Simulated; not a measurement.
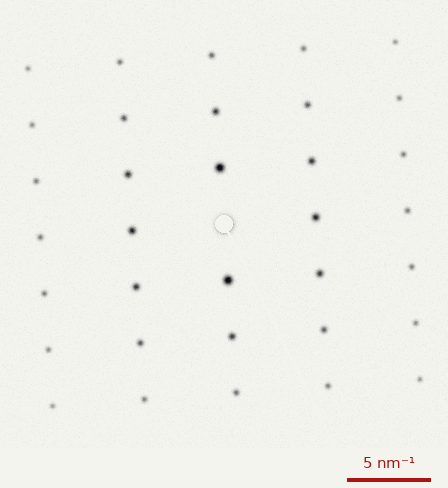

Computed electron diffraction pattern, 80 kV, single scattering only, B = 0.3 Å².

Describe the geometry of this pattern.

The spots form a rectangular net whose two shortest vectors correspond to d = 2.94 Å and 1.80 Å, 90.0° apart.

What is the point symmetry of the pattern, intensities included?

2mm.

What was simulated?

This cannot be fixed from one zone alone; the pattern is [211] of Y, space group Fm-3m (No. 225), a = 5.10 Å. The net vectors are -1 1 1 and 0 -2 2. Structure: the input geometry of an electronic-structure calculation (not necessarily at equilibrium); the starting structure was generated, so it need not be a known form of this composition.

Time and hardware: the HSE06 single point behind this needed 1.9 min (wall time) on 4 threads (processor not recorded). The program was a development build.
